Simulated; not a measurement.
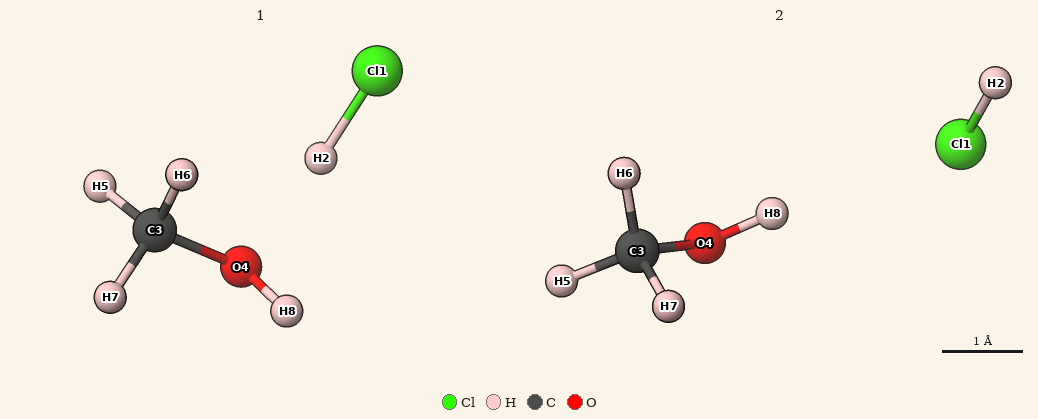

Two geometries of CH$_{5}$ClO (coarse preliminary run), drawn at one scale. One is the start of a relaxation, the other its converged end. Style: ball-and-stick. Shown from a free direction.

The calculation used RKS PBE-D4/def2-SVP. (force threshold 0.03 eV/Å; at most 250 steps)

Which geometry has the lower energy?

Answer. Structure 1 is the relaxed one. After 29 accepted moves (33 points after the start) the energy has fallen by 0.412 eV. The largest force component goes from 0.86 to 0.022 eV/Å. The line search rejected the trial steps at points 6, 14, 18, 28 of the run. The largest move after the best rigid fit is that of H2, 2.28 Å. Largest moves by element: H 2.28 Å, Cl 1.34 Å, O 0.79 Å, C 0.53 Å. Near-neighbour distances that change, for instance: Cl1–H2 1.276 → 1.339 Å, C3–O4 1.405 → 1.430 Å, C3–H5 1.088 → 1.107 Å, C3–H6 1.095 → 1.114 Å.

Limits of the set-up: the start holds two separate molecules, 2.6 Å apart at their closest, whose relative position is a soft coordinate.

The run behind this (8 atoms in its input) took 20 s of wall time on 4 threads of Arm Neoverse V1. Launch command: `dft run in.yaml --threads 4 --pin off --events-out ev --progress --plain --max-ram 9574MiB`. The host was shared with other jobs. The program was a development build.
